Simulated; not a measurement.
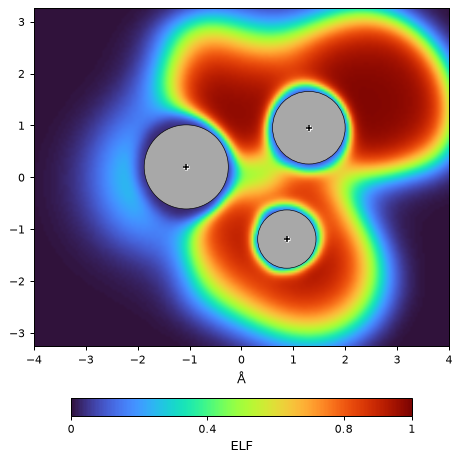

The ELF on a plane through atoms (crosses mark nuclei in the plane; grey discs cover the cores).

These are results of isolated molecule in a Gaussian basis; Kohn-Sham density functional theory, functional PBE0, not measurements.

Candidates:
A. AlH$_{2}$SSi (charge −1)
B. CH$_{2}$F$_{2}$Si
C. CH$_{3}$FN (charge +1)

Which candidate gave the map?

Answer. Candidate A: AlH$_{2}$SSi on the plane of atoms S2, Al1 and Si3, which holds Al, S and Si. Si–S (2.19 Å): the ELF peaks at about 0.85 between the atoms: a covalent bond. Al–S (2.39 Å): the ELF peaks at about 0.85 in the valence shell of S, 0.9 Å from its nucleus, and is about 0.75 at the midpoint.

Timing: 3 timed runs behind this (inputs of 5 to 6 atoms) took 3.3 to 6 s of wall time each, on one thread of Arm Neoverse V1 or Arm Neoverse V2. The hosts were shared with other jobs. The program was a development build.
